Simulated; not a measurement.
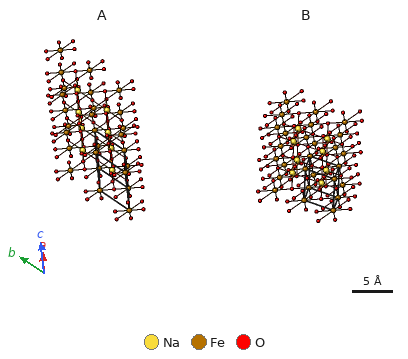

Two geometries of crystalline NaFeO$_{3}$ (a generated structure, set up in R-3m) (coarse preliminary run), drawn at one scale. One is the start of a relaxation, the other its converged end. The picture is a ball-and-stick view of the cell of the calculation, repeated 2 × 2 × 2 with one cell outlined, seen from a free direction.

Theory: DFT PBE, scalar-relativistic, plane waves, PAW. (plane-wave cutoff 420 eV; k-point mesh 6 × 6 × 6; occupations gaussian; smearing width 0.1 eV; collinear spin; cell and atoms relaxed; force threshold 0.04 eV/Å; at most 70 steps)

**Which geometry has the lower energy?**

Structure A is the relaxed one. After 14 accepted moves (18 points after the start) the energy has fallen by 607 meV per atom. All forces vanish by symmetry, so only the cell relaxes. Pressure: 0.92 GPa at the start and 0.19 GPa at the end. The SCF was repeated 4 times at an unchanged geometry on a basis and grid sized afresh for the cell, which shifted the energy by 82.4 meV per atom at most. No atom moves by more than 0.005 Å relative to the cell. The drawn cell changes as follows: a = b = c 4.041 → 4.822 Å (+19.3 %), α 76.6° → 51.7°, β 76.6° → 51.7°, γ 76.6° → 51.7°; the volume changes by +4.1 %. Near-neighbour distances that change, for instance: Fe–O 2.504 → 2.103 Å, Na–O 2.020 → 2.411 Å. Among the angles between lasting bonds that change: O–Na–O 103.4° → 128.3°. The space group stays R-3m (No. 166). The run may lie on a higher electronic state than the lowest, so the end point isn't shown to be the ground-state structure.

Timing: the PBE cell relaxation behind this (5 atoms in its input) took 99 s (wall time) on one thread of AMD EPYC 9R45 (Zen 5), with a peak memory of 0.59 GiB. The command was `dft run input.yaml --threads 1 --pin off --max-ram 2560MiB --backend cpu --events-out ev --progress --plain --runs-dir out`. The host was shared, so the time is rough. The program was a development build.
